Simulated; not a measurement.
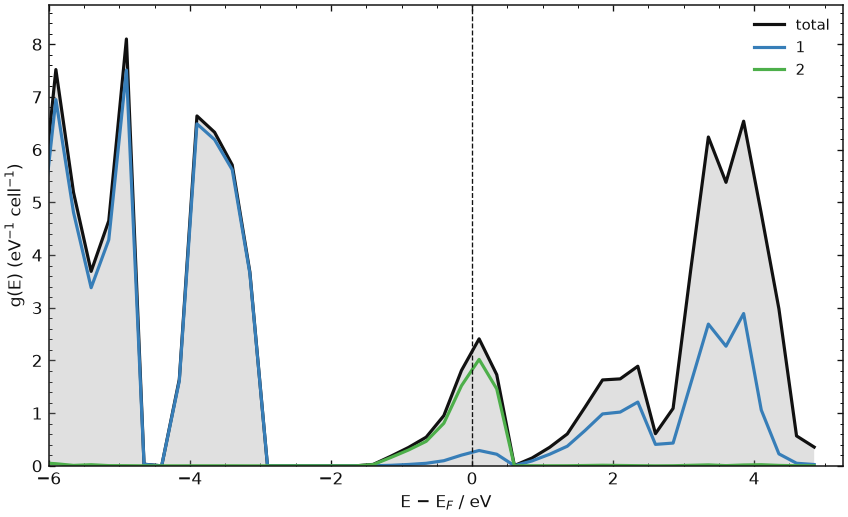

Density of states. Energies are counted from the Fermi level. The partial curves are projected on Löwdin-orthogonalised atomic shells.

Calculation on CdClO4, space group F-43m (No. 216), 6 atoms in the cell, a structure borrowed from another compound; a = 5.03 Å, b = 5.03 Å, c = 5.03 Å, α = 60.00°, β = 60.00°, γ = 60.00°.

Level of theory: DFT with r2SCAN, PAW plane waves, no spin polarisation, 6×6×6 k mesh, 500 eV cutoff.

The numbered curves are projections. Which is which? The candidates: Cd 5s, O 2p.

1 is O 2p; 2 is Cd 5s.

What is the density of states at the Fermi level?

It is a metal. The density of states at the Fermi level is about 2.1 per eV and cell (mean within 0.25 eV), or 0.35 per atom.

The structure was built from a prototype or by substitution, so it need not be a known phase. The electron count is odd and the run has no spin polarisation, so a magnetic state may lie lower. The atoms aren't at rest in this cell (largest force 4.3 eV/Å), so the relaxed material can differ. The cell is at −9 GPa in this functional.

Timing: the run behind this (6 atoms in its input) took 20 s (wall time) on 2 threads (processor not recorded). Command: `dft run input.yaml --threads 2 --pin off --max-ram 5120MiB --backend cpu --events-out ev --progress --plain --runs-dir out`. The program was a development build.
